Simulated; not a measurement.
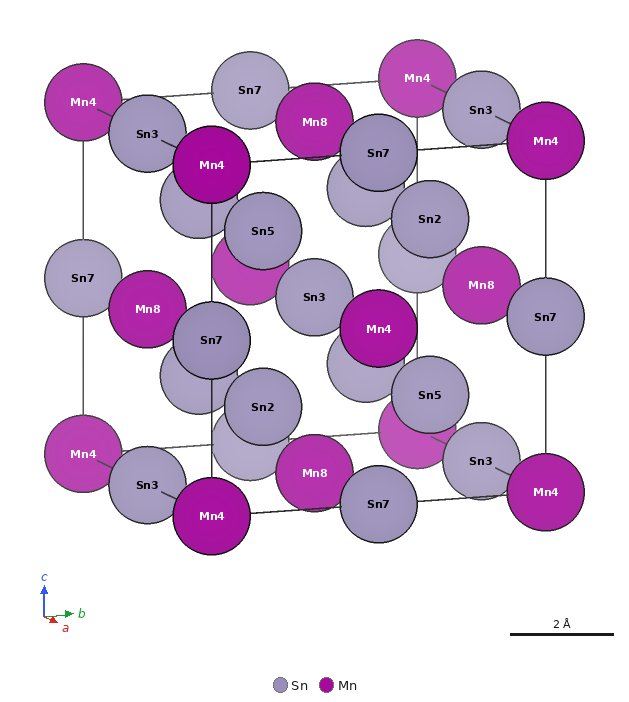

Fig. 1: The structure as given in the input (spheres-only view of the cell 2 times as large as that of the calculation, set on its symmetry axes, seen slightly off an axis; atoms are numbered from 1 in the order of the input). An atom can appear more than once, as a periodic image.

## Run report: MnSn3, single-point calculation

System: MnSn3 (Fm-3m, 8 atoms in the cell).
Method: DFT PBE, scalar-relativistic, plane waves, PAW, spin-polarised.

The structure was built on a prototype by a generator; it need not be a known phase. It belongs to a series of runs on one base structure; here: volume dafm1: 0.86 V/V0. Figures and captions count atoms from 1; the log counts them from 0 in places.

### Log
```
basis.fft_grid_basis auto: the FFT boxes are laid along the combinations [[1, 0, 0], [0, 1, -1], [-1, 1, 0]] of the cell's own vectors, 4.934, 4.934 and 6.977 Å long. The dense box has 36×36×48 points. Along the cell's own vectors, as sized, it would have 36×60×72, 2.50 times as many. basis.fft_grid_basis: typed keeps the cell's own vectors: state it where this run's energies or levels are differenced outside the engine with another run's, or held beside a run that keeps those vectors.
Engine: dft, x86_64-unknown-linux-gnu
Pseudopotentials: kind: paw
Pseudopotential: Sn, paw, valence charge 14, recommended cutoff 420 eV (normal), Sn.paw
Pseudopotential: Mn, paw, valence charge 15, recommended cutoff 420 eV (normal), Mn.paw
Functional definition: PBE
  parameter kappa = 0.804
  parameter beta = 0.06672455060314922
  exchange = pbe_x(kappa = kappa, mu = beta*pi^2/3)
  correlation = pbe_c(beta = beta)
Crystal: 8 atoms, lattice volume = 169.826 Å³
Basis set: ecut = 420 eV, 3299 PW (Γ), FFT grids on a1, a2−a3, −a1+a2, exchange–correlation on 72×72×96 points (8 copies of the dense FFT grid, shifted against one another)
Bands: 74, of which v1, the nominal top of the filled ones, is band 57 counted from 1 (56 counted from 0)
Symmetry: 16 space group operations
Space group: P4/mmm (ITA 123), of the structure as read, at distance tolerance 5.5e-5 Å
Magnetic group: BNS 123.350 (UNI 1010), of the structure as read, at distance tolerance 5.5e-5 Å
k-points: 63 of 500
Non-local potential: Sn, projectors of the file, l = 0: 2, l = 1: 2, l = 2: 2, l = 3: 2
Non-local potential: Mn, projectors of the file, l = 0: 3, l = 1: 2, l = 2: 3, l = 3: 1
PAW form: soft (Blöchl's): semilocal exchange-correlation on the pseudo side does not see the compensation charge
PAW one-centre angular grid: Sn, 590 points (default); XC on 64 Gauss nodes
PAW one-centre angular grid: Mn, 590 points (default); XC on 64 Gauss nodes
Initial density: superposition of atomic densities (chi_scale 0.1, normalization cell)
Starting moments: Σ|m| = 8 μB on 2 of 8 sites
Starting magnetic order: antiferromagnet; a translation exchanges its spin sublattices: spin-degenerate at every k-point
Initial wavefunctions: pseudopotential atomic-orbital guess
Functional: x = pbe(κ = 0.804, μ = 0.2195149727645171), c = pbe(β = 0.06672455060314922)
SCF iter   1: F=—  HF=-43941.151304 eV  |F-HF|=—  |Δ(HF+E_count)|=         —  Δρ=5.46e-2 (↑5.46e-2 ↓5.46e-2)  dr2=2.08e1  dr2_m=1.11e0  M=0.000 μB ∫|m|=6.623 μB  β_m=0.30  ethr=3.10e-3  ⟨swp⟩=5.5  Hψ=17654  notcnv=0  defer=100
preconditioner: auto → Kerker (q_TF=auto, 2.553 Å⁻¹)  [metal: Δε(μ)=0.005 eV  Ē_g=17.315 eV  σ=0.100 eV  W_gap=0.03  n_scr=48 (ndim 8)  ℏωp=28.2 eV  f_vac=0.000  D(μ)=8.32/eV (n_scr^D=66)]
spin=Collinear: Kerker preconditioning applied to the charge; magnetization (m = ρ↑ − ρ↓) channel mixes plain (no charge-response kernel on spin).
SCF iter   2: F=—  HF=-43940.097632 eV  |F-HF|=—  |Δ(HF+E_count)|=    1.05e0  Δρ=2.42e-2 (↑2.42e-2 ↓2.42e-2)  dr2=2.86e0  dr2_m=6.28e-2  M=0.000 μB ∫|m|=8.288 μB  β_m=0.30  ethr=3.10e-3  ⟨swp⟩=3.0  Hψ=9908  notcnv=0  defer=484
SCF iter   3: F=—  HF=-43939.702913 eV  |F-HF|=—  |Δ(HF+E_count)|=   3.95e-1  Δρ=7.10e-3 (↑7.10e-3 ↓7.10e-3)  dr2=2.59e-1  dr2_m=2.67e-2  M=0.000 μB ∫|m|=8.121 μB  β_m=0.30  ethr=2.51e-3  ⟨swp⟩=2.0  Hψ=6517  notcnv=0  defer=570
Mixer restart at iter 3: flushing history
spin-set hold released at iteration 3 (the charge has settled, or the pull on large starting moments outlasts its swing): the magnetisation degrees of freedom join the quasi-Newton model from the next iteration; the mixer history was flushed
SCF iter   4: F=—  HF=-43939.677229 eV  |F-HF|=—  |Δ(HF+E_count)|=   2.57e-2  Δρ=5.27e-3 (↑5.27e-3 ↓5.27e-3)  dr2=2.03e-1  dr2_m=1.54e-2  M=0.000 μB ∫|m|=8.112 μB  β_m=0.59  ethr=2.27e-4  ⟨swp⟩=2.0  Hψ=4983  notcnv=0  defer=570
SCF iter   5: F=—  HF=-43939.667073 eV  |F-HF|=—  |Δ(HF+E_count)|=   1.02e-2  Δρ=5.14e-3 (↑5.14e-3 ↓5.14e-3)  dr2=1.38e-1  dr2_m=1.93e-3  M=0.000 μB ∫|m|=8.263 μB  β_m=0.53  ethr=1.78e-4  ⟨swp⟩=2.0  Hψ=5389  notcnv=0  defer=570
SCF iter   6: F=—  HF=-43939.650286 eV  |F-HF|=—  |Δ(HF+E_count)|=   1.68e-2  Δρ=1.45e-3 (↑1.45e-3 ↓1.45e-3)  dr2=6.87e-3  dr2_m=1.81e-3  M=0.000 μB ∫|m|=8.259 μB  β_m=0.77  ethr=1.21e-4  ⟨swp⟩=2.0  Hψ=6731  notcnv=0  defer=556
SCF iter   7: F=—  HF=-43939.649360 eV  |F-HF|=—  |Δ(HF+E_count)|=   9.27e-4  Δρ=2.26e-4 (↑2.26e-4 ↓2.26e-4)  dr2=3.25e-4  dr2_m=9.65e-6  M=0.000 μB ∫|m|=8.273 μB  β_m=0.78  ethr=6.02e-6  ⟨swp⟩=2.0  Hψ=4958  notcnv=0  defer=556
SCF iter   8: F=—  HF=-43939.649416 eV  |F-HF|=—  |Δ(HF+E_count)|=   5.60e-5  Δρ=2.56e-4 (↑2.56e-4 ↓2.56e-4)  dr2=4.31e-4  dr2_m=1.71e-6  M=0.000 μB ∫|m|=8.275 μB  β_m=0.78  ethr=2.85e-7  ⟨swp⟩=2.0  Hψ=7658  notcnv=0  defer=556
SCF iter   9: F=—  HF=-43939.649377 eV  |F-HF|=—  |Δ(HF+E_count)|=   3.89e-5  Δρ=5.47e-5 (↑5.47e-5 ↓5.47e-5)  dr2=1.56e-5  dr2_m=1.95e-6  M=0.000 μB ∫|m|=8.280 μB  β_m=0.89  ethr=2.85e-7  ⟨swp⟩=2.0  Hψ=4750  notcnv=0  defer=556
SCF iter  10: F=—  HF=-43939.649374 eV  |F-HF|=—  |Δ(HF+E_count)|=   2.19e-6  Δρ=1.55e-5 (↑1.55e-5 ↓1.55e-5)  dr2=1.82e-6  dr2_m=9.10e-8  M=0.000 μB ∫|m|=8.280 μB  β_m=0.95  ethr=1.37e-8  ⟨swp⟩=2.0  Hψ=4516  notcnv=0  defer=556
iter 11 met the thresholds in force, and the SCF goes on: an eigenvalue changes by 1.09 meV, over its tolerance of 0.50 meV (output.eigenvalues, Limitations)
SCF iter  11: F=-43939.649374 eV  HF=-43939.649374 eV  |F-HF|=6.57e-8  |Δ(HF+E_count)|=   1.30e-7  Δρ=2.86e-6 (↑2.86e-6 ↓2.86e-6)  dr2=7.09e-8  dr2_m=6.21e-10  M=0.000 μB ∫|m|=8.280 μB  β_m=0.91  ethr=8.77e-11  ⟨swp⟩=10.0  Hψ=23785  notcnv=0
SCF iter  12: F=-43939.649374 eV  HF=-43939.649374 eV  |F-HF|=8.29e-10  |Δ(HF+E_count)|=   7.05e-9  Δρ=6.11e-7 (↑6.11e-7 ↓6.11e-7)  dr2=1.21e-9  dr2_m=3.36e-10  M=0.000 μB ∫|m|=8.280 μB  ethr=6.22e-11  ⟨swp⟩=1.9  Hψ=12229  notcnv=0
SCF 1 converged in 12 iterations: F = -43939.649374 eV  dr2 = 1.21e-9
  greatest PAW one-centre occupation: 1.002 electrons in one spin orbital (limit 2), on the Mn atom at site 7 (counted from 0), in its partial waves of l = 1
```

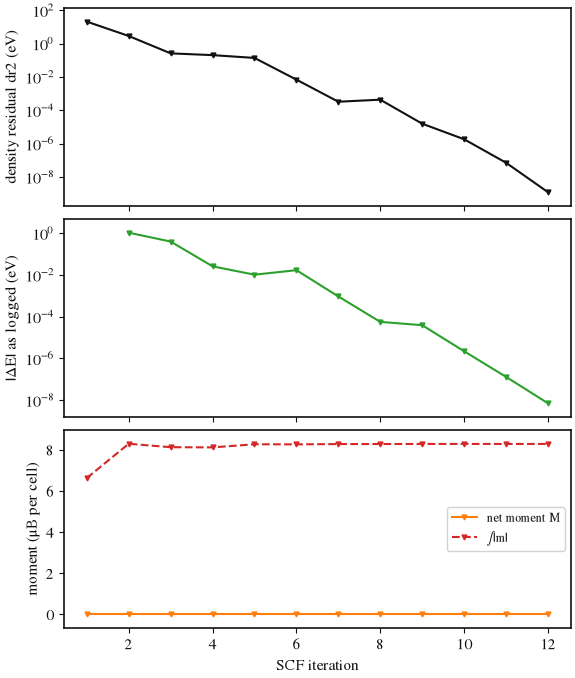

Fig. 2: Convergence of the self-consistent field: density residual dr2, size of the energy change and magnetic moment against the SCF iteration. The residual falls almost steadily, with no more than small rises. The net moment stays at 0.0 μB per cell.

```
SCF converged after 12 iterations
an eigenvalue changed by more than its tolerance at an iteration that met the thresholds in force, so the SCF went on 1 time: the last check found none over its tolerance
Magnetization: 0.0000 μB (57.0000 up, 57.0000 down)
Absolute magnetization: 8.3012 μB (∫|ρ↑−ρ↓|, with the PAW one-centre terms)
Spin contamination: 4.1279 ħ² per cell (⟨S²⟩ above its minimum at these occupations)
Per-site moments (μB) at R_I (Å): [(-5.010119328788598e-16, 1.2462424350309003), (3.04630884238299e-16, 1.2462424350309003), (0.01671152617884822, 1.2462424350308998), (3.7245330923687963, 1.2462424350309003), (4.074420059324247e-16, 1.2462424350309003), (-4.0551117384593706e-16, 1.2462424350308998), (-0.01671152617884844, 1.2462424350309003), (-3.724533092368798, 1.2462424350308998)]
Free energy (F): -43939.649374 eV
Harris-Foulkes:  -43939.649374 eV  (|F-HF|=8.29e-10)
Internal energy: -43939.620483 eV  (E = F + TS)
E sigma→0 (E₀):  -43939.634929 eV
Entropy (-TS):   -0.028891 eV (-3.611 meV/atom)
Fermi energy:    13.589319 eV
--- Per-component energies (eV) ---
  E_band       = -792.053644
  E_kinetic    = 1735.720682
  E_local      = -8423.702199  (includes V_loc(G=0)·N_el)
  E_nonlocal   = 306.502120
  E_hartree    = 4601.740350
  E_xc         = -2526.108800
  E_vxc        = -871.454887  (∫ρ·V_xc dr)
  E_paw        = -27426.839241  (= ΣΔE_a)
  E_vpaw       = -2742.602082  (= ΣTr[D̂ρ^β])
  E_aug_tail   = -0.000022  (compensation charges beyond the density's cutoff)
  E_ewald      = -12206.933373
  E_smearing   = -0.028891  (= −TS)
  E_closure    = -0.000000  (closes the sum)
  Σ components = -43939.649374   (vs F -43939.649374, Δ=0.00e0)
--- Forces (eV/Å), atoms counted from 1 ---
  atom   1  Sn    -0.00000000     0.00000000     0.00000000
  atom   2  Sn     0.00000000     0.00000000    -0.00000000
  atom   3  Sn     0.00000000     0.00000000     0.00000000
  atom   4  Mn     0.00000000     0.00000000     0.00000000
  atom   5  Sn     0.00000000     0.00000000     0.00000000
  atom   6  Sn    -0.00000000     0.00000000    -0.00000000
  atom   7  Sn     0.00000000    -0.00000000     0.00000000
  atom   8  Mn     0.00000000     0.00000000     0.00000000
  max |Σ_I F_I| component: 1.39e-17 eV/Å
--- Stress (GPa, compression-positive) ---
        8.238443      -0.000000       0.000000
       -0.000000      10.115828      -0.000000
        0.000000       0.000000      10.115828
  P = ⅓ Tr σ = 9.4900 GPa (94.900 kbar)
--- Band table (eV; the first three rows and the last of 126) ---
  k-point 0 ↑: bands = ["-67.5367", "-63.6683", "-36.3570", "-36.2686", "-36.2686", "-32.5257", "-32.4876", "-32.4876", "-8.2067", "-8.2067", "-8.1642", "-8.1641", "-8.1641", "-8.1422", "-8.1406", "-8.1390", "-8.1072", "-8.0608", "-7.9320", "-7.9184", "-7.9184", "-7.9155", "-7.8863", "-7.8747", "-7.8747", "-7.8608", "-7.8588", "-7.8503", "-7.8345", "-7.8328", "-7.7731", "-7.7731", "-7.7690", "-7.7668", "-7.7655", "-7.7632", "-7.7521", "-7.7521", "1.6164", "4.6081", "4.8632", "6.9321", "8.8653", "8.8653", "9.2464", "10.2701", "10.2701", "10.4189", "10.5661", "10.9852", "11.0242", "11.1365", "12.2304", "12.2304", "12.4017", "12.4053", "12.4053", "12.9232", "14.1850", "14.4076", "15.0538", "15.0609", "15.0609", "15.1660", "15.1660", "15.5543", "17.7215", "17.7886", "17.7978", "17.7978", "18.4064", "18.4064", "18.6630", "19.2502"]
  k-point 1 ↑: bands = ["-67.5367", "-63.6683", "-36.3570", "-36.2686", "-36.2686", "-32.5257", "-32.4876", "-32.4876", "-8.2048", "-8.1958", "-8.1757", "-8.1699", "-8.1649", "-8.1546", "-8.1309", "-8.1298", "-8.0999", "-8.0668", "-7.9155", "-7.9155", "-7.9046", "-7.8938", "-7.8938", "-7.8760", "-7.8738", "-7.8652", "-7.8529", "-7.8465", "-7.8310", "-7.8283", "-7.7919", "-7.7887", "-7.7822", "-7.7753", "-7.7705", "-7.7612", "-7.7546", "-7.7521", "1.8719", "4.8516", "4.8521", "6.1139", "8.1726", "9.0752", "9.0996", "9.3070", "10.3808", "10.7521", "10.8461", "10.9039", "11.0224", "11.6956", "11.9314", "12.2612", "12.2720", "12.5675", "13.5591", "13.7647", "14.3311", "14.3794", "14.3974", "14.6393", "14.7220", "15.0607", "15.6031", "16.0921", "16.6252", "16.8699", "17.0020", "17.6043", "18.4298", "18.8216", "19.6431", "20.0682"]
  k-point 2 ↑: bands = ["-67.5367", "-63.6683", "-36.3570", "-36.2687", "-36.2686", "-32.5257", "-32.4877", "-32.4876", "-8.1974", "-8.1896", "-8.1833", "-8.1808", "-8.1759", "-8.1657", "-8.1064", "-8.1061", "-8.0916", "-8.0818", "-7.9004", "-7.8992", "-7.8874", "-7.8810", "-7.8783", "-7.8742", "-7.8703", "-7.8611", "-7.8529", "-7.8403", "-7.8263", "-7.8244", "-7.8172", "-7.8120", "-7.8046", "-7.7878", "-7.7839", "-7.7714", "-7.7601", "-7.7524", "2.6295", "3.8222", "5.5709", "6.3282", "6.7241", "7.5745", "9.6186", "9.8494", "10.4340", "10.5790", "10.8633", "11.0851", "11.2587", "11.2731", "11.9286", "12.0612", "12.3379", "13.1845", "13.2438", "14.1414", "14.3079", "14.3500", "14.7093", "14.7273", "15.0665", "15.5314", "15.9291", "16.1124", "16.1183", "16.2908", "17.1749", "17.9262", "18.8845", "19.3044", "19.6146", "20.0282"]
  k-point 62 ↓: bands = ["-67.5367", "-63.6683", "-36.3570", "-36.2687", "-36.2687", "-32.5257", "-32.4877", "-32.4877", "-8.2078", "-8.2060", "-8.2060", "-8.2056", "-8.1389", "-8.1389", "-8.1119", "-8.1038", "-8.0633", "-8.0590", "-7.9359", "-7.9359", "-7.8922", "-7.8833", "-7.8801", "-7.8716", "-7.8716", "-7.8704", "-7.8471", "-7.8471", "-7.8402", "-7.8318", "-7.8318", "-7.8304", "-7.7699", "-7.7699", "-7.7562", "-7.7498", "-7.7492", "-7.7492", "4.6098", "4.6098", "4.8487", "4.8763", "6.9297", "6.9297", "8.8612", "8.8627", "8.8656", "8.8656", "10.4127", "10.7995", "11.0569", "11.0697", "11.3507", "11.3950", "11.3950", "13.7409", "14.4326", "14.4604", "14.4604", "14.6928", "17.6014", "17.7183", "17.7183", "17.7866", "17.7866", "17.9330", "18.3547", "18.4025", "18.4025", "18.4414", "18.6033", "18.7228", "19.6437", "20.0175"]
--- Löwdin populations: 8 sites ---
  site symbol       q [e]    m [muB]
     0     Sn     14.1906    -0.0000
     1     Sn     14.1906    -0.0000
     2     Sn     14.0087     0.0486
     3     Mn     14.3270     3.8657
     4     Sn     14.1906    -0.0000
     5     Sn     14.1906    -0.0000
     6     Sn     14.0087    -0.0486
     7     Mn     14.3270    -3.8657
  spilling = 0.004967 (of n_electrons = 114.000000)
```

### File populations.tsv
```
# site	symbol	l	j	q_up	q_dn
# orbitals = lowdin
# n_electrons = 114.000000
# spilling = 0.004967
0	Sn	0_5S	-	0.808570	0.808570
0	Sn	1_5P	-	1.290618	1.290618
0	Sn	2_4D	-	4.996094	4.996094
1	Sn	0_5S	-	0.808570	0.808570
1	Sn	1_5P	-	1.290618	1.290618
1	Sn	2_4D	-	4.996094	4.996094
2	Sn	0_5S	-	0.799870	0.829789
2	Sn	1_5P	-	1.233541	1.154445
2	Sn	2_4D	-	4.995255	4.995797
3	Mn	0_3S	-	0.999265	0.999410
3	Mn	0_4S	-	0.345538	0.255908
3	Mn	1_3P	-	2.998035	2.997600
3	Mn	2_3D	-	4.753548	0.977731
4	Sn	0_5S	-	0.808570	0.808570
4	Sn	1_5P	-	1.290618	1.290618
4	Sn	2_4D	-	4.996094	4.996094
5	Sn	0_5S	-	0.808570	0.808570
5	Sn	1_5P	-	1.290618	1.290618
5	Sn	2_4D	-	4.996094	4.996094
6	Sn	0_5S	-	0.829789	0.799870
6	Sn	1_5P	-	1.154445	1.233541
6	Sn	2_4D	-	4.995797	4.995255
7	Mn	0_3S	-	0.999410	0.999265
7	Mn	0_4S	-	0.255908	0.345538
7	Mn	1_3P	-	2.997600	2.998035
7	Mn	2_3D	-	0.977731	4.753548
```

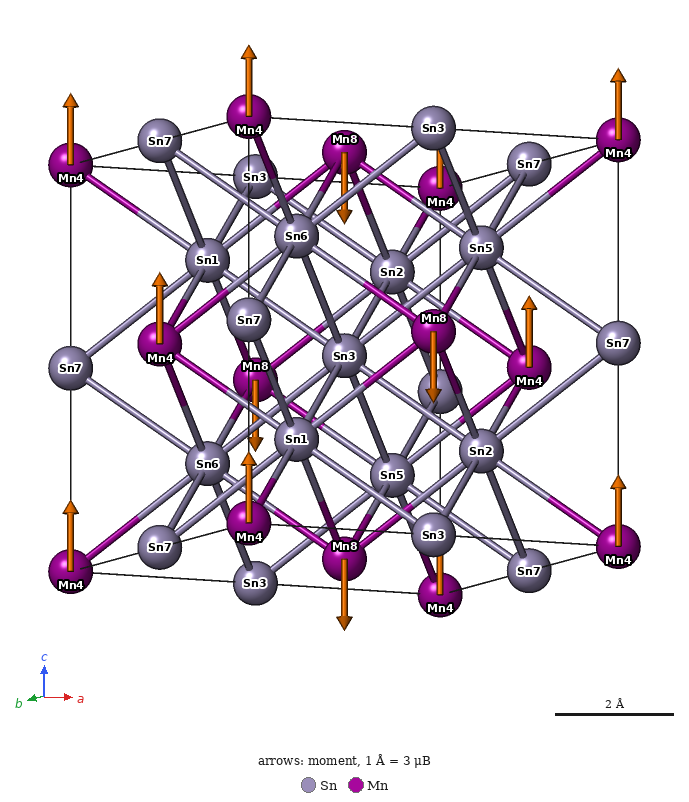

Fig. 3: Magnetic moments of the sites as orange arrows (ball-and-stick view of the cell 2 times as large as that of the calculation, set on its symmetry axes, seen at an oblique angle; atoms are numbered from 1 in the order of the input); small moments hardly show. The run is collinear, so the axis drawn is arbitrary. Site moments: Mn8 (−3.72 μB); Mn4 (3.72 μB). They are counted near the atoms and needn't add up to the moment of the cell.

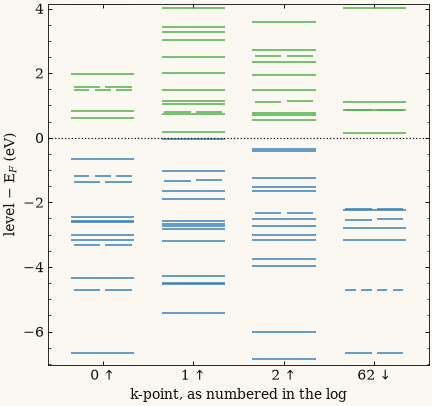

Fig. 4: Kohn–Sham levels near the Fermi level (dotted) at the few k-points that the log prints; levels within 0.02 eV of each other stand side by side. The system is metallic on the full mesh.

This output came from the following input.

### The input
```yaml
crystal:
  lattice:
    - [0.0, 3.4885740865, 3.4885740865]
    - [6.977148173, 3.4885740865, 3.4885740865]
    - [6.977148173, 6.977148173, 0.0]
  atoms:
    - { symbol: Sn, position: [0.25, 0.25, 0.0] }
    - { symbol: Sn, position: [0.75, 0.75, 0.0] }
    - { symbol: Sn, position: [0.5, 0.5, 0.0] }
    - { symbol: Mn, position: [0.0, 1.0, 0.0], spin: 4.0 }
    - { symbol: Sn, position: [0.25, 0.25, 0.5] }
    - { symbol: Sn, position: [0.75, 0.75, 0.5] }
    - { symbol: Sn, position: [0.5, 0.5, 0.5] }
    - { symbol: Mn, position: [0.0, 1.0, 0.5], spin: -4.0 }
basis:
  ecutwfc: 420
kpoints:
  mp_grid: { grid: [10, 10, 5] }
hamiltonian:
  xc: pbe
scf:
  occupations: { method: gaussian, width: 0.1 }
  lower_state_search: "off"
output:
  forces: true
  stress: true
  eigenvalues: true
  populations: true
magnetization:
  spin_polarized: true
```

Launched with:
```bash
dft run input.yaml --threads 1 --pin off --max-ram 2560MiB --backend cpu --events-out ev --progress --plain --runs-dir out
```

### Results in brief

- outcome: converged
- space group (tolerance 0.01 Å): Fm-3m (225)
- electrons treated: 114
- free energy: −43939.6494 eV
- Fermi energy: 13.589 eV
- gap on the k-point mesh: none (metallic)
- net moment of the cell: 0.00 μB
- integrated absolute moment: 8.30 μB
- pressure: 9.49 GPa
- largest force (length of the vector): under 0.001 eV/Å
- hardware: 1 thread of Intel Xeon @ 2.50GHz (Skylake/Cascade Lake), 189 GiB of memory available, shared host
- wall time: 2.4 min
- peak memory: 1.1 GiB

### Notes

The cell is under a pressure of 9.5 GPa at this level, so it is not at its equilibrium volume.
